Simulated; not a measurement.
**Ga on Al(100): molecular dynamics**

Aim: see how the atoms of the slab or sheet move when hot. The start is relaxed first. Runs: 90 steps of 2 fs under a Langevin thermostat at 900 K; 130 steps of 2 fs under a Langevin thermostat at 1800 K. The slab cell is 2×2, 4 layers thick, and the adsorbate is set down on it by hand.

All numbers below are computed with an electronic-structure code (DFT PBE+D3(BJ), plane waves, PAW, scalar-relativistic, no spin polarisation).

## 1. The starting structure

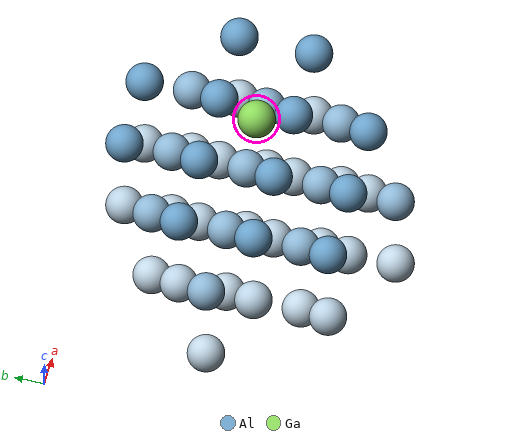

Start, viewed from above, slightly tilted; aluminium light blue, gallium green. Each atom of the cell is drawn once, at one copy chosen for all pictures, so bonds across the cell's faces may be missing, with copies of the slab's atoms added to fill out the patch; deeper layers are paler. Ringed: Ga17.

Its coordinates follow in the input file.

## 2. Relaxing the start

The input, input.yaml:

```yaml
crystal:
  lattice:
    - [5.727565, 0.0, 0.0]
    - [0.0, 5.727565, 0.0]
    - [0.0, 0.0, 18.075]
  atoms:
    - { symbol: Al, position: [0.25, 0.25, 0.055325] }
    - { symbol: Al, position: [0.75, 0.25, 0.055325] }
    - { symbol: Al, position: [0.25, 0.75, 0.055325] }
    - { symbol: Al, position: [0.75, 0.75, 0.055325] }
    - { symbol: Al, position: [0.0, 0.0, 0.1673582] }
    - { symbol: Al, position: [0.5, 0.0, 0.1673582] }
    - { symbol: Al, position: [0.0, 0.5, 0.1673582] }
    - { symbol: Al, position: [0.5, 0.5, 0.1673582] }
    - { symbol: Al, position: [0.25, 0.25, 0.2793914] }
    - { symbol: Al, position: [0.75, 0.25, 0.2793914] }
    - { symbol: Al, position: [0.25, 0.75, 0.2793914] }
    - { symbol: Al, position: [0.75, 0.75, 0.2793914] }
    - { symbol: Al, position: [0.0, 0.0, 0.3914246] }
    - { symbol: Al, position: [0.5, 0.0, 0.3914246] }
    - { symbol: Al, position: [0.0, 0.5, 0.3914246] }
    - { symbol: Al, position: [0.5, 0.5, 0.3914246] }
    - { symbol: Ga, position: [0.1631136, 0.1581999, 0.5087137] }
basis:
  ecutwfc: 420.0
kpoints:
  mp_grid: { grid: [3, 3, 1] }
hamiltonian:
  xc: pbe
  dispersion: d3bj
  pseudopotentials: { kind: paw, paw: { folder: soft_1 } }
scf:
  occupations: { method: fermi_dirac, width: 0.05 }
  lower_state_search: "off"
relax:
  f_tol: 0.08
  max_steps: 25
  adjacent_minimum: "off"
  constraints: [{ sites: [0, 1, 2, 3] }]
output:
  write_density: true
  write_potential: true
  elf: true
  volumetric_format: npy
```

On the command line:

```console
dft run input.yaml --threads 1 --pin off --max-ram 3072MiB --backend cpu --events-out ev --progress --plain --runs-dir out
```

The program printed, shortened:

```text
Warning: RAYON_NUM_THREADS=1 ignored (pool sized by the plan → 1); use --threads N
[...]
Pseudopotentials: kind: paw
Pseudopotential: Al, paw, valence charge 3, recommended cutoff 420 eV (normal), <dir>
Pseudopotential: Ga, paw, valence charge 13, recommended cutoff 420 eV (normal), <dir>
Functional definition: PBE
[...]
Crystal: 17 atoms, lattice volume = 592.950 Å³
Basis set: ecut = 420 eV, 11641 PW (Γ), exchange–correlation on 80×80×250 points (8 copies of the dense FFT grid, shifted against one another)
Bands: 48, of which v1, the nominal top of the filled ones, is band 31 counted from 1 (30 counted from 0)
Symmetry: 1 space group operations
Space group: P1 (ITA 1), of the structure as read, at distance tolerance 8.4e-5 Å
k-points: 5 of 9 (time reversal used)
[...]
relax step   2: F+E_penalty+E_count = -12383.47899269 eV  Δ(F+E_penalty+E_count) = -1.953e-1 eV  max|allowed force component| = 3.076e-1 eV/Å  Δτ_max = 0.1949 Å  (6 SCF iters, dr2 threshold 6.14e-5 eV, accepted)
[...]
WARN: dispersion: an atom stands within reach of a switch of its C6 between two reference coordination numbers of its element: through that C6 alone, e_disp changes by 0.025 eV or more while the distances to its neighbours run over a stretch of 0.05 Å that contains this geometry (sites [...]
relax step   3: F+E_penalty+E_count = -12383.55639597 eV  Δ(F+E_penalty+E_count) = -7.740e-2 eV  max|allowed force component| = 1.417e-1 eV/Å  Δτ_max = 0.1942 Å  (9 SCF iters, accepted)
[...]
SCF iter   8: F=-12383.583769 eV  HF=-12383.583769 eV  |F-HF|=4.93e-8  |Δ(HF+E_count)|=  3.75e-10  Δρ=1.63e-6  dr2=7.64e-8  ethr=1.64e-10  ⟨swp⟩=9.2  Hψ=1754  notcnv=0
[...]
```

## 3. The log goes on: start relaxed

Output, continued:

```text
SCF 4 converged in 8 iterations: F = -12383.583769 eV  dr2 = 7.64e-8
relax step   4: F+E_penalty+E_count = -12383.58376903 eV  Δ(F+E_penalty+E_count) = -2.737e-2 eV  max|allowed force component| = 4.918e-2 eV/Å  Δτ_max = 0.2000 Å  (8 SCF iters, accepted)
SCF iter   1: F=—  HF=-12383.590490 eV  |F-HF|=—  |Δ(HF+E_count)|=         —  Δρ=9.99e-4  dr2=6.38e-3  ethr=1.45e-4  ⟨swp⟩=4.2  Hψ=625  notcnv=0  defer=36
preconditioner: auto → LDOS  [metal: Δε(μ)=0.089 eV  Ē_g=7.907 eV  σ=0.050 eV  W_gap=0.38  n_scr=66 (ndim 8)  ℏωp=11.9 eV  f_vac=0.366  D(μ)=12.11/eV (n_scr^D=74)  β→1.0]
SCF iter   2: F=—  HF=-12383.589613 eV  |F-HF|=—  |Δ(HF+E_count)|=   8.77e-4  Δρ=2.91e-4  dr2=2.38e-3  ethr=1.05e-5  ⟨swp⟩=2.0  Hψ=393  notcnv=0  defer=36
SCF iter   3: F=—  HF=-12383.589470 eV  |F-HF|=—  |Δ(HF+E_count)|=   1.43e-4  Δρ=1.40e-4  dr2=5.23e-4  ethr=3.90e-6  ⟨swp⟩=2.2  Hψ=322  notcnv=0  defer=36
SCF iter   4: F=—  HF=-12383.589437 eV  |F-HF|=—  |Δ(HF+E_count)|=   3.34e-5  Δρ=7.53e-5  dr2=1.16e-4  ethr=8.57e-7  ⟨swp⟩=2.4  Hψ=355  notcnv=0  defer=36
SCF iter   5: F=—  HF=-12383.589422 eV  |F-HF|=—  |Δ(HF+E_count)|=   1.49e-5  Δρ=3.89e-5  dr2=1.43e-5  ethr=1.90e-7  ⟨swp⟩=2.0  Hψ=362  notcnv=0  defer=36
SCF iter   6: F=—  HF=-12383.589297 eV  |F-HF|=—  |Δ(HF+E_count)|=   1.25e-4  Δρ=1.08e-5  dr2=9.62e-7  ethr=2.35e-8  ⟨swp⟩=2.6  Hψ=366  notcnv=0  defer=36
SCF iter   7: F=—  HF=-12383.589297 eV  |F-HF|=—  |Δ(HF+E_count)|=   8.04e-8  Δρ=4.04e-6  dr2=3.88e-7  ethr=1.58e-9  ⟨swp⟩=3.0  Hψ=376  notcnv=0  defer=36
SCF iter   8: F=—  HF=-12383.589297 eV  |F-HF|=—  |Δ(HF+E_count)|=  6.37e-10  Δρ=1.88e-6  dr2=1.17e-7  ethr=6.37e-10  ⟨swp⟩=2.0  Hψ=324  notcnv=0  defer=36
SCF iter   9: F=-12383.589297 eV  HF=-12383.589297 eV  |F-HF|=1.05e-8  |Δ(HF+E_count)|=   5.83e-9  Δρ=8.81e-7  dr2=1.24e-8  ethr=1.64e-10  ⟨swp⟩=10.2  Hψ=1503  notcnv=0
WARN: dispersion: an atom stands within reach of a switch of its C6 between two reference coordination numbers of its element: through that C6 alone, e_disp changes by 0.025 eV or more while the distances to its neighbours run over a stretch of 0.05 Å that contains this geometry (sites counted from 0 in the run's list of atoms or, in a supercell that it derives, in that cell's: here a list of 17) — site 16 (Ga): coordination number 2.563 (about 2.29 to 2.83 with every neighbour 0.05 Å farther or nearer), switch near 2.427 between the references 2.923 (weight 0.75) and 1.931 (weight 0.25), e_disp changing by some 0.03 eV. This is how the published method behaves, and the energy and the forces stay consistent. Where you compare this geometry's total energy with another's, compare their components.e_disp too, and, where the geometries are yours to choose, keep both on one side of the switch, which a site's coordination number tells: a relaxation that ends in reach of it can search the other side under relax.adjacent_minimum: search, except where no move that the cell, the constraints and the symmetry allow carries the atom there
SCF 5 converged in 9 iterations: F = -12383.589297 eV  dr2 = 1.24e-8
relax step   5: F+E_penalty+E_count = -12383.58929743 eV  Δ(F+E_penalty+E_count) = -5.528e-3 eV  max|allowed force component| = 7.018e-2 eV/Å  Δτ_max = 0.1262 Å  (9 SCF iters, accepted)
NSCF: frozen V_eff on 5 k-points
the band table was solved once a step of the walk had ended and its energy, with any forces and stress, was formed, with the checks that follow a solve (1757 applications of the Hamiltonian). They found nothing against the state; the energy, forces and stress were not computed again (output.eigenvalues in the input reference)
WARN: The output density's exchange-correlation potential varies sharply where the density is thin. Do not read a vacuum level from v_tot or v_xc, or from such a field of the output density. On a cell that repeats whose density bears no net charge and no dipole along the vacuum's axis use v_es (v_loc + v_h of the components); under efield.dipole_correction with no amplitude use v_es + v_field, which holds any external_charges[].barrier, or the levels of the report's work_function block, which leave it out; under a non-zero efield.amplitude the vacuum is tilted and has no level; on a cell that repeats and bears such a dipole with no correction it is tilted too, and efield.dipole_correction with no amplitude gives each side of its ramp a level where efield: is served; in a cell that repeats whose density bears a net charge (total_charge, or a fill off its count) it is curved and has none; of a slab under crystal.periodic whose density bears no net charge use v_es, which has a level on each side, short of where the two are joined; of another it falls or rises all the way out and has none; of a slab beside external_charges read slab_vacuum_level instead, which it has where they leave it neutral. The grid or the basis barely resolves most such structure, and the values can differ between equally converged runs; as a rule a tighter scf.convergence.dr2_threshold does not remove it. Where the density itself ripples (under the LDA too) a higher basis.ecutwfc lessens it. The files hold the spikes' plane waves up to the density's cutoff. Files: v_tot_of_output_density and the like, and their columns of v_z.tsv (output.write_potential); v_xc_of_output_density and the like, and their columns of v_comp_z.tsv (output.write_potential_components). Measured: with its Gaussian average of σ = 0.25 Å subtracted twice, the exchange-correlation potential is over 0.1 eV at 5560 of the grid points where the equally averaged density (valence and model cores) is under 1e-3 e/Å³, and 0.981 eV at the most among them, at an averaged density of 3.0e-6 e/Å³. The input density's (outcome.potential() and, of a run that writes arrays, v_tot and v_xc) is over 0.1 eV, so measured, at 5430 points of its own thin density, 0.999 eV at the most. See output.write_potential in the manual, Limitations
SCF converged after 9 iterations
Free energy (F): -12383.589297 eV
Harris-Foulkes:  -12383.589297 eV  (|F-HF|=1.05e-8)
Internal energy: -12383.495912 eV  (E = F + TS)
E sigma→0 (E₀):  -12383.542605 eV
Entropy (-TS):   -0.093385 eV (-5.493 meV/atom)
Fermi energy:    1.605381 eV
--- Per-component energies (eV) ---
  E_band       = -252.985122
  E_kinetic    = 452.059891
  E_local      = -8075.758669  (includes V_loc(G=0)·N_el)
  E_nonlocal   = 62.000009
  E_hartree    = 4129.968312
  E_xc         = -655.870038
  E_vxc        = -507.996751  (∫ρ·V_xc dr)
  E_paw        = -9490.933826  (= ΣΔE_a)
  E_vpaw       = -443.223855  (= ΣTr[D̂ρ^β])
  E_aug_tail   = -0.000253  (compensation charges beyond the density's cutoff)
  E_ewald      = 1199.180841
  E_disp       = -4.142180  (pairwise vdW)
  E_smearing   = -0.093385  (= −TS)
  E_closure    = 0.000000  (closes the sum)
  Σ components = -12383.589297   (vs F -12383.589297, Δ=0.00e0)
--- Forces (eV/Å), atoms counted from 1 ---
  atom   1  Al    -0.00339627    -0.00359622     0.08812784
  atom   2  Al    -0.00002195    -0.00494677    -0.02845609
  atom   3  Al    -0.00470624     0.00000862    -0.02848464
  atom   4  Al    -0.00614403    -0.00639207    -0.02631713
  atom   5  Al     0.00159189     0.00138707    -0.00213992
  atom   6  Al    -0.00772024    -0.00317590    -0.00142141
  atom   7  Al    -0.00328151    -0.00791895    -0.00121817
  atom   8  Al    -0.00520797    -0.00569383     0.00209452
  atom   9  Al     0.00156317     0.00175126     0.00550443
  atom  10  Al     0.01107820    -0.00376200     0.00639787
  atom  11  Al    -0.00359994     0.01169314     0.00624159
  atom  12  Al     0.00210144     0.00217838     0.00289027
  atom  13  Al     0.01553910     0.01636074    -0.00266518
  atom  14  Al    -0.01095042     0.01915019     0.01867930
  atom  15  Al     0.01819759    -0.01106842     0.01886617
  atom  16  Al    -0.00348405    -0.00379217     0.01209467
  atom  17  Ga    -0.00156198    -0.00218649    -0.07018327
  max |Σ_I F_I| component: 1.09e-5 eV/Å
--- Band table (eV; the first three rows and the last of 5) ---
  k-point 0: bands = ["-12.8934", "-12.8928", "-12.8860", "-12.8764", "-12.8687", "-9.0136", "-7.7399", "-5.7302", "-4.6259", "-4.5892", "-4.5834", "-4.5666", "-4.0090", "-3.3077", "-3.3046", "-3.2729", "-3.1654", "-1.8970", "-1.2445", "-1.2421", "-1.0938", "-0.9956", "-0.8676", "-0.8675", "0.2848", "0.2882", "0.3070", "0.4497", "0.4702", "1.1569", "1.1602", "1.5285", "1.6896", "1.8126", "1.8456", "2.3809", "2.3818", "3.3478", "3.4797", "3.5007", "3.5025", "3.8094", "3.9464", "3.9639", "4.8689", "4.8709", "5.4323", "5.7845"]
  k-point 1: bands = ["-12.8936", "-12.8929", "-12.8859", "-12.8765", "-12.8685", "-8.5153", "-7.2513", "-7.0287", "-5.8033", "-5.2413", "-4.1427", "-4.1046", "-3.9395", "-3.2050", "-2.8287", "-2.7487", "-2.6847", "-2.6622", "-1.6803", "-1.4273", "-1.3715", "-1.2277", "-0.7691", "-0.7378", "-0.5217", "-0.0095", "0.5050", "0.5962", "0.7618", "1.4590", "1.6407", "1.9773", "2.1856", "2.8721", "3.0294", "3.0911", "3.2308", "3.2715", "3.6176", "4.0566", "4.0899", "4.1057", "4.3511", "4.4430", "4.4879", "4.9013", "5.4166", "5.5135"]
  k-point 2: bands = ["-12.8936", "-12.8929", "-12.8859", "-12.8765", "-12.8685", "-8.5153", "-7.2514", "-7.0287", "-5.8033", "-5.2412", "-4.1427", "-4.1046", "-3.9395", "-3.2051", "-2.8287", "-2.7486", "-2.6847", "-2.6622", "-1.6803", "-1.4274", "-1.3714", "-1.2277", "-0.7691", "-0.7378", "-0.5217", "-0.0095", "0.5049", "0.5962", "0.7618", "1.4590", "1.6406", "1.9773", "2.1856", "2.8721", "3.0294", "3.0910", "3.2308", "3.2714", "3.6177", "4.0564", "4.0900", "4.1057", "4.3512", "4.4429", "4.4879", "4.9014", "5.4166", "5.5135"]
  k-point 4: bands = ["-12.8936", "-12.8930", "-12.8859", "-12.8766", "-12.8682", "-8.0188", "-6.7676", "-6.5523", "-6.5230", "-5.4207", "-5.2258", "-5.0774", "-4.7584", "-3.9032", "-3.5864", "-3.0531", "-2.6120", "-1.6702", "-1.2128", "-0.7859", "-0.7773", "-0.4605", "-0.0512", "0.0463", "0.3892", "0.4577", "0.7198", "1.1338", "1.1986", "1.4928", "1.6161", "2.0503", "2.4040", "2.6301", "2.6642", "2.8053", "3.1181", "3.2790", "3.7770", "3.9634", "4.3172", "4.4081", "4.7546", "4.8942", "5.0524", "5.1086", "5.1684", "5.4437"]
--- Relaxed structure (5 steps of the walk, 5 accepted, 0 SCFs on fresh bases) ---
  F+E_penalty+E_count = -12383.58929743 eV   max|allowed force component| = 7.018e-2 eV/Å
  atoms:
    - { symbol: Al, position: [0.25, 0.25, 0.05532499999999999] }
    - { symbol: Al, position: [0.7500000000000001, 0.25, 0.05532499999999999] }
    - { symbol: Al, position: [0.25, 0.7500000000000001, 0.05532499999999999] }
    - { symbol: Al, position: [0.7500000000000001, 0.7500000000000001, 0.05532499999999999] }
    - { symbol: Al, position: [-0.001719440172696018, -0.001750921942255816, 0.16520949097154325] }
    - { symbol: Al, position: [0.5001479381774091, -0.0015100674580645435, 0.16516073703756412] }
    - { symbol: Al, position: [-0.0014720092756148981, 0.5001154982735336, 0.16515837324755486] }
    - { symbol: Al, position: [0.500209430900134, 0.5001810630569523, 0.1651101715766295] }
    - { symbol: Al, position: [0.2465489350415896, 0.24638387341093698, 0.28010083552629605] }
    - { symbol: Al, position: [0.7463367823654726, 0.24714832778120854, 0.27862982252337054] }
    - { symbol: Al, position: [0.24727750726267697, 0.7461693323338505, 0.2786280509612949] }
    - { symbol: Al, position: [0.7472410339999827, 0.7471167500086754, 0.2776201657381727] }
    - { symbol: Al, position: [-0.007366397875739974, -0.007572664727644451, 0.38769475031408507] }
    - { symbol: Al, position: [0.4996429320806378, -0.007954608599893977, 0.3872945447952573] }
    - { symbol: Al, position: [-0.007759441170305139, 0.4994767097370868, 0.3872869023678319] }
    - { symbol: Al, position: [0.4991529345574585, 0.4989841185029523, 0.3875233578035669] }
    - { symbol: Ga, position: [0.24575753310972356, 0.24568681462495237, 0.5011489653995632] }
```

Wall time 84 s (1 thread of Arm Neoverse V1, shared host); peak memory 0.64 GiB.

The steps of the relaxation:

```csv
step,energy from step 1 (eV/cell),largest force component (eV/Å)
1,0.0000,0.9909
2,-0.1953,0.3076
3,-0.2727,0.1417
4,-0.3000,0.0492
5,-0.3056,0.0702
```

Step 1 is the start. 4 atoms are held fixed.

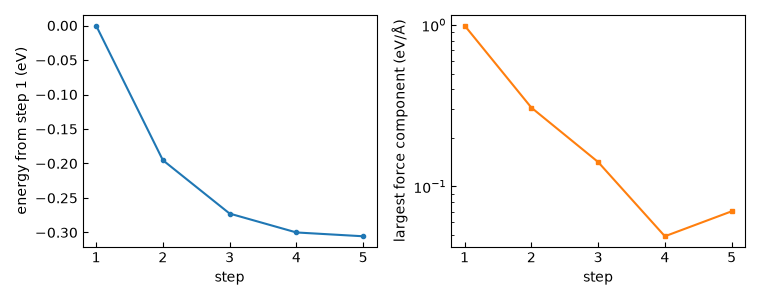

Energy and largest force along the relaxation.

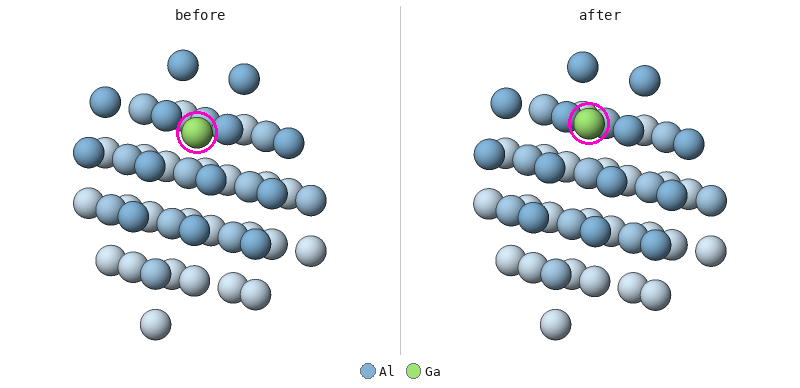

Before and after, at one scale. Each atom of the cell is drawn once, at one copy chosen for all pictures, so bonds across the cell's faces may be missing, with copies of the slab's atoms added to fill out the patch; deeper layers are paler.

Largest move: Ga17, 0.70 Å.

## 4. Run 1

90 steps of 2 fs under a Langevin thermostat at 900 K, from the relaxed start.

The input, input.yaml:

```yaml
crystal:
  lattice:
    - [5.727565, 0.0, 0.0]
    - [0.0, 5.727565, 0.0]
    - [0.0, 0.0, 18.075]
  atoms:
    - { symbol: Al, position: [0.25, 0.25, 0.055325] }
    - { symbol: Al, position: [0.75, 0.25, 0.055325] }
    - { symbol: Al, position: [0.25, 0.75, 0.055325] }
    - { symbol: Al, position: [0.75, 0.75, 0.055325] }
    - { symbol: Al, position: [-0.00171944, -0.00175092, 0.16520949] }
    - { symbol: Al, position: [0.50014794, -0.00151007, 0.16516074] }
    - { symbol: Al, position: [-0.00147201, 0.5001155, 0.16515837] }
    - { symbol: Al, position: [0.50020943, 0.50018106, 0.16511017] }
    - { symbol: Al, position: [0.24654894, 0.24638387, 0.28010084] }
    - { symbol: Al, position: [0.74633678, 0.24714833, 0.27862982] }
    - { symbol: Al, position: [0.24727751, 0.74616933, 0.27862805] }
    - { symbol: Al, position: [0.74724103, 0.74711675, 0.27762017] }
    - { symbol: Al, position: [-0.0073664, -0.00757266, 0.38769475] }
    - { symbol: Al, position: [0.49964293, -0.00795461, 0.38729454] }
    - { symbol: Al, position: [-0.00775944, 0.49947671, 0.3872869] }
    - { symbol: Al, position: [0.49915293, 0.49898412, 0.38752336] }
    - { symbol: Ga, position: [0.24575753, 0.24568681, 0.50114897] }
basis:
  ecutwfc: 420.0
kpoints:
  mp_grid: { grid: [3, 3, 1] }
hamiltonian:
  xc: pbe
  dispersion: d3bj
  pseudopotentials: { kind: paw, paw: { folder: soft_1 } }
scf:
  occupations: { method: fermi_dirac, width: 0.05 }
  lower_state_search: "off"
md:
  timestep: 2
  n_steps: 90
  ensemble: nvt_langevin
  temperature: 900.0
  initial_velocities: maxwell_boltzmann
  seed: 447721
  friction: 0.05
  constraints: [{ sites: [0, 1, 2, 3] }]
```

On the command line:

```console
dft run input.yaml --threads 1 --pin off --max-ram 3072MiB --backend cpu --events-out ev --progress --plain --runs-dir out
```

The program printed, shortened:

```text
Warning: md: disabling space-group detection — thermal motion breaks the input geometry's symmetry, so no spatial operation reduces the k-mesh or symmetrises the density; time reversal is kept, so that k and −k are solved as one point where they differ and the mesh holds both, and exact [...]
Warning: RAYON_NUM_THREADS=1 ignored (pool sized by the plan → 1); use --threads N
[...]
[... 4 set-up lines as earlier in the session ...]
[...]
Crystal: 17 atoms, lattice volume = 592.950 Å³
[...]
k-points: 5 of 9 (time reversal used)
[...]
SCF iter   1: F=—  HF=-12386.215957 eV  |F-HF|=—  |Δ(HF+E_count)|=         —  Δρ=1.85e-2  dr2=1.83e1  ethr=3.10e-3  ⟨swp⟩=8.2  Hψ=1294  notcnv=0  defer=2
[...]
WARN: dispersion: an atom stands within reach of a switch of its C6 between two reference coordination numbers of its element: through that C6 alone, e_disp changes by 0.025 eV or more while the distances to its neighbours run over a stretch of 0.05 Å that contains this geometry (sites [...]
md step     0: t =     0.00 fs  T =   900.0 K  F+E_penalty+E_count = -12383.58929743 eV  E_kin = 1.512342 eV  (13 SCF iters)
[...]
md step     4: t =     8.00 fs  T =   880.4 K  F+E_penalty+E_count = -12383.50670309 eV  E_kin = 1.479360 eV  (9 SCF iters)
md step     5: t =    10.00 fs  T =   711.7 K  F+E_penalty+E_count = -12383.46975276 eV  E_kin = 1.195929 eV  (6 SCF iters)
```

## 5. The log goes on: dynamics from the start

The log, continued, shortened:

```text
md step     6: t =    12.00 fs  T =   749.2 K  F+E_penalty+E_count = -12383.43466094 eV  E_kin = 1.258945 eV  (7 SCF iters)
[...]
md step    27: t =    54.00 fs  T =   745.6 K  F+E_penalty+E_count = -12382.75800841 eV  E_kin = 1.252947 eV  (7 SCF iters)
[...]
md step    48: t =    96.00 fs  T =   729.3 K  F+E_penalty+E_count = -12382.66809849 eV  E_kin = 1.225506 eV  (7 SCF iters)
[...]
  atom   3  Al     0.01088777     0.03675290     0.29539681
  atom   4  Al     0.19297590    -0.09181841     0.17461695
  atom   5  Al     0.16521082    -0.75925434     0.04695413
  atom   6  Al    -0.81803687     0.55555650    -0.89701262
  atom   7  Al    -0.17817352     0.54055430    -0.94157391
  atom   8  Al     0.36441937     0.12973445    -0.23673767
[...]
--- MD trajectory: 90 steps, t = 0.0 → 180.0 fs ---
  final state: T = 1190.6 K   F+E_penalty+E_count = -12382.36747826 eV   E_kin = 2.000695 eV
```

It took 17 min on 1 thread of Arm Neoverse V1, shared host; peak memory 0.81 GiB.

[end of part 1 of 3]
